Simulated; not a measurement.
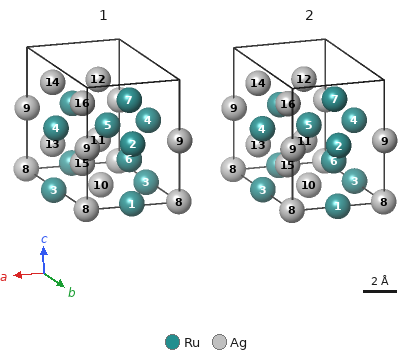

Two geometries of solid Ag₉Ru₇ (a generated structure, set up in P1) (coarse preliminary run), drawn at one scale. One is the start of a relaxation, the other its converged end. Style: spheres-only. Shown: the cell of the calculation (origin shifted), from a free direction.

Computed with DFT PBE, scalar-relativistic, plane waves, PAW. (plane-wave cutoff 420 eV; k-point mesh 3 × 3 × 2; occupations gaussian; smearing width 0.1 eV; mesh shifted by (0, 0, 0.5); no spin polarisation; cell and atoms relaxed; force threshold 0.04 eV/Å; at most 50 steps)

**Which geometry has the lower energy?**

Structure 1 is the relaxed one. Case: elements placed on the hcp lattice at random. Over 8 accepted moves (9 points after the start) the energy falls by 43.4 meV per atom. The largest force component goes from 0.9 to 0.015 eV/Å. The pressure goes from −3.00 to −0.02 GPa. At 1 point the geometry stayed and the basis and grid were re-selected for the new cell (energy shift of 0.1 meV per atom at most each time). The atom that moves furthest relative to the cell is Ru5 (0.29 Å along [−1 1 0]). By element the largest moves are Ru 0.29 Å, Ag 0.14 Å. The drawn cell changes as follows: a = b 5.701 → 5.731 Å (+0.5 %), c 9.122 → 9.124 Å (0.0 %), γ 120.0° → 121.6°; the volume changes by −0.6 %. Near-neighbour distances that change, for instance: Ru1–Ru3 2.905 → 2.476 Å, Ru2–Ru5 2.832 → 3.181 Å, Ru1–Ru3 (another image) 2.796 → 3.118 Å, Ru2–Ru5 (another image) 2.869 → 2.557 Å. The space group (tolerance 0.01 Å) goes from P1 (No. 1) to Amm2 (No. 38).

The PBE cell relaxation behind this (16 atoms in its input) needed 61 s on 4 threads of Intel Xeon 6975P-C (Granite Rapids), with a peak memory of 1.3 GiB. The command was `dft run input.yaml --threads 4 --pin off --max-ram 9216MiB --backend cpu --events-out ev --progress --plain --runs-dir out`. The host was shared, so the time is rough. The program was a development build.
